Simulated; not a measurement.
## Electronic structure of ClH₇OSi₃ in real space

Input file:

```
crystal:
  periodic: [false, false, false]
  atoms:
    - {symbol: O, position_ang: [-3.019343, -0.199857, 0.355553]}
    - {symbol: Si, position_ang: [-1.447499, -0.182199, 0.820023]}
    - {symbol: Cl, position_ang: [-1.021363, 1.543653, 1.879104]}
    - {symbol: Si, position_ang: [0.081328, -0.222848, -0.951088]}
    - {symbol: Si, position_ang: [2.251207, 0.077969, -0.131654]}
    - {symbol: H, position_ang: [-3.313131, 0.461187, -0.273771]}
    - {symbol: H, position_ang: [-1.309980, -1.317393, 1.758446]}
    - {symbol: H, position_ang: [-0.032313, -1.515519, -1.684279]}
    - {symbol: H, position_ang: [-0.270328, 0.879922, -1.891872]}
    - {symbol: H, position_ang: [3.249863, -0.087639, -1.221501]}
    - {symbol: H, position_ang: [2.526068, -0.931415, 0.926039]}
    - {symbol: H, position_ang: [2.382593, 1.438937, 0.449100]}
basis:
  gaussian: {orbitals: def2-TZVPP}
hamiltonian: {xc: pbe0, dispersion: d4}
output: {orbitals: {seedname: orbitals}}
```

Command:

```sh
dft run in.yaml --threads 4 --pin off --events-out ev --progress --plain --max-ram 10444MiB
```

Geometry: PBE0-D4/def2-TZVP.

All numbers below come from an electronic-structure code, RKS PBE0-D4/def2-TZVPP.

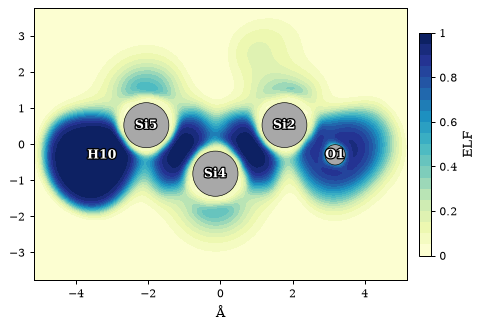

Figure 1. Electron localisation function on the plane of atoms Si2, Si4 and Si5. Grey discs cover the atomic cores.

Read the bonding off the picture.

Answer.
- Atoms in the plane: O, Si and H.
- Si–O (1.64 Å): the ELF peaks at about 0.90 between the atoms, as expected for a polar covalent bond.
- Si–Si (2.34 Å): the ELF peaks at about 1 between the atoms (a shared electron pair).
- Si–H (1.49 Å): the ELF climbs to about 1 towards the hydrogen, as it does in any bond to H.
- The ELF also peaks beside O1, away from the bonds: lone-pair regions.

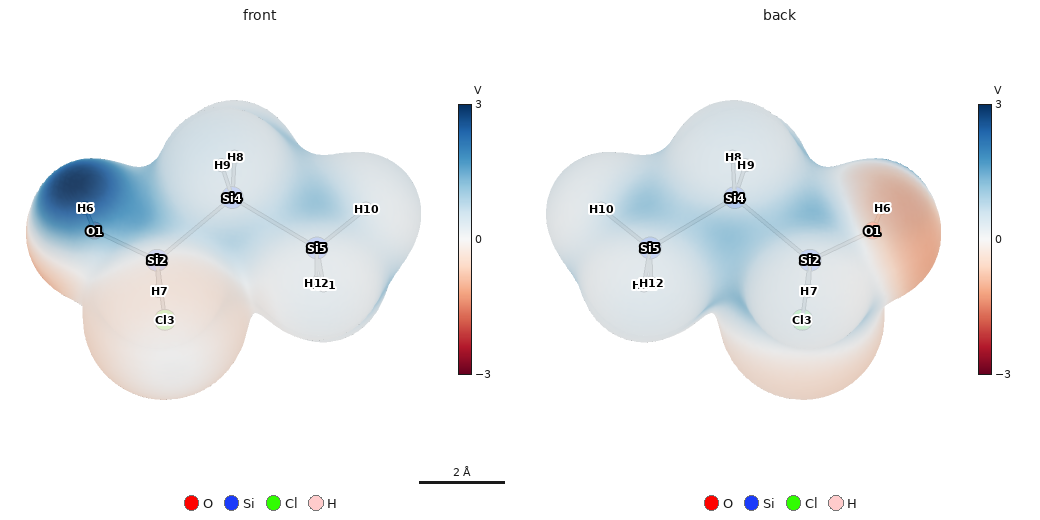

Figure 2. The molecular electrostatic potential painted on the density surface at 0.002 e/bohr³, seen from the front and from behind; the colour scale runs from red (negative) to blue (positive).

Where is the surface potential most negative and most positive?

Answer. The most negative region (about −1.1 V) lies over O1, the most positive (about +2.8 V) over H6. O1 is a likely acceptor of a hydrogen bond.

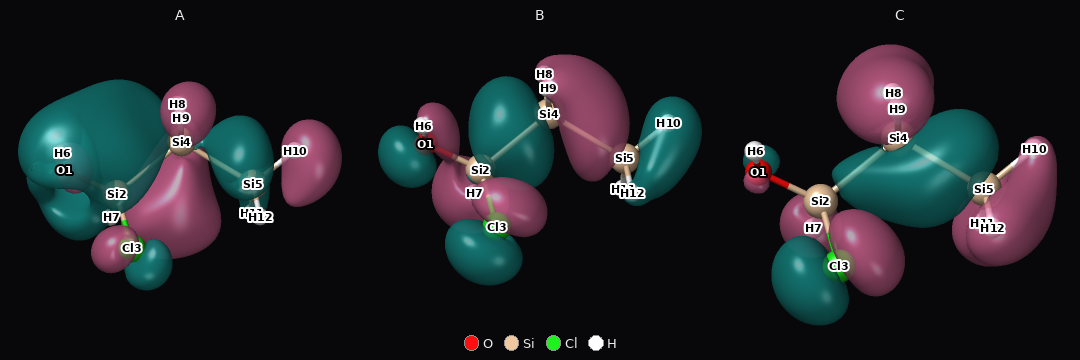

Figure 3. Three frontier orbitals at ±0.06 Å⁻³ᐟ² (teal and pink are the two phases), in no order.

Which picture is the HOMO−1, the HOMO and the LUMO?

Answer. C is the HOMO−1 (−8.67 eV). By Hirshfeld shares it lies mainly on Si4 (about 30 %), Si5 (about 25 %), Cl3 (about 15 %), H8 (about 10 %) and H9 (about 5 %). B is the HOMO (−7.86 eV). It lies mainly on Si4 (about 30 %), Si2 (about 20 %), Cl3 (about 15 %), Si5 (about 10 %), O1 (about 10 %) and H7 (about 5 %). A is the LUMO (−0.62 eV). Its weight (Hirshfeld) is mainly on Si2 (about 30 %), Si4 (about 20 %), Si5 (about 15 %), O1 (about 10 %) and H6 (about 5 %).

What is the HOMO–LUMO gap?

Answer. 7.24 eV between the orbital energies.

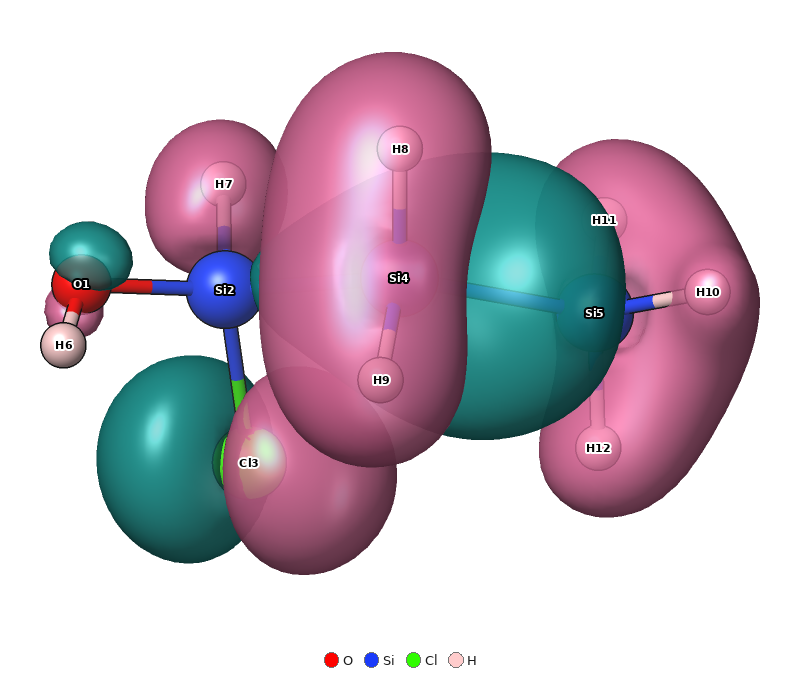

Figure 4. The HOMO−1 at ±0.06 Å⁻³ᐟ² (teal and pink are the two phases), seen from one side.

Where does this orbital lie, and at what energy?

Answer. By Hirshfeld shares it lies mainly on Si4 (about 30 %), Si5 (about 25 %), Cl3 (about 15 %), H8 (about 10 %) and H9 (about 5 %). Its energy is −8.67 eV.

The PBE0-D4/def2-TZVPP single point behind this (12 atoms in its input) took 2.6 s of wall time on 4 threads of Intel Xeon 6975P-C. The host was shared with other jobs. The program was a development build.
